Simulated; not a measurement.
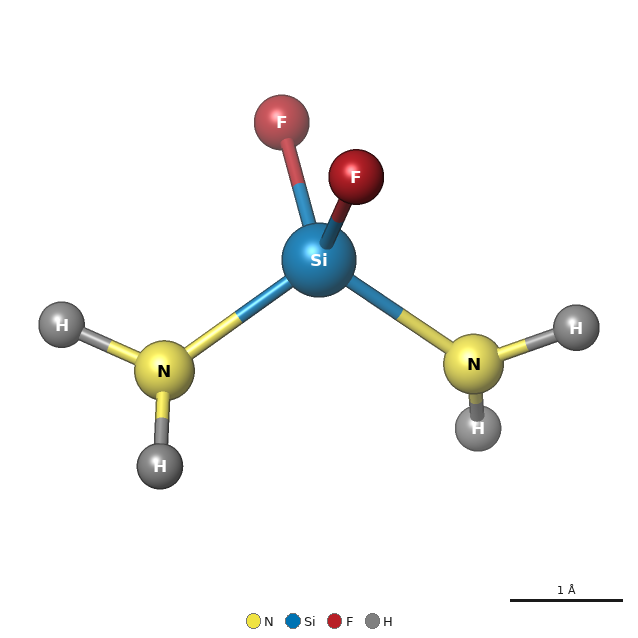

Atoms fade into the background with distance from the viewer. The geometry was computed by an optimisation with PBE-D4/def2-SVP. No frequency run is at hand to confirm it as a minimum. Masses are those of the most abundant isotopes; constants are for the rigid equilibrium geometry.

Classify the rotor and give the rotational constants (GHz).

Answer. An asymmetric top (C2): A = 3.92, B = 3.78, C = 3.39 GHz. Ray's parameter κ is 0.48, nearer the oblate limit.

Timing: a run of the calculation behind this (9 atoms in its input) needed 47 s (wall time) on 4 threads of AMD EPYC. The host was shared, and the program was a development build.
